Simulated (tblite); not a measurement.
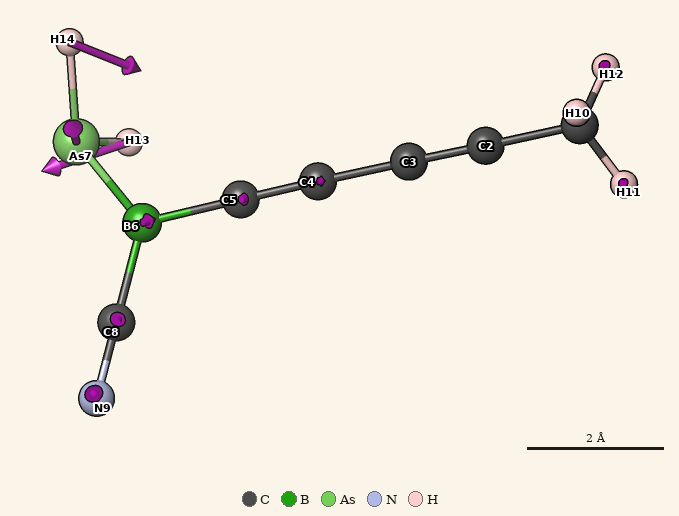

A relaxation of C6H5AsBN. The starting structure is drawn; purple arrows show the displacements, at their true length. The two geometries are superimposed by the best rigid fit.

The picture is a ball-and-stick view, seen at a tilt.

All numbers below come from tblite, GFN2-xTB geometry optimisation, gas phase. 

Q: Atoms of which element are displaced furthest, and by how much?

A: Hydrogen: up to 1.55 Å, against 0.67 Å for arsenic.

Q: What happened in the run?

A: The largest move after the best rigid fit is that of an H atom, 1.55 Å. By element the largest moves are H 1.55 Å, As 0.67 Å, N 0.41 Å, C 0.29 Å, B 0.28 Å. Near-neighbour distances that change, for instance: C–C 1.430 → 1.349 Å, B–C 1.555 → 1.479 Å, As–H 1.556 → 1.502 Å, C–C 1.480 → 1.438 Å. Among the angles between lasting bonds that change: B–As–H 111.7° → 94.1°, H–As–H 107.9° → 90.9°, B–As–H 110.0° → 93.9°. The energy falls by 29.7 kcal/mol in 120 geometry steps. The run took 0.88 s on 1 thread of Arm Neoverse V1, on a shared host.
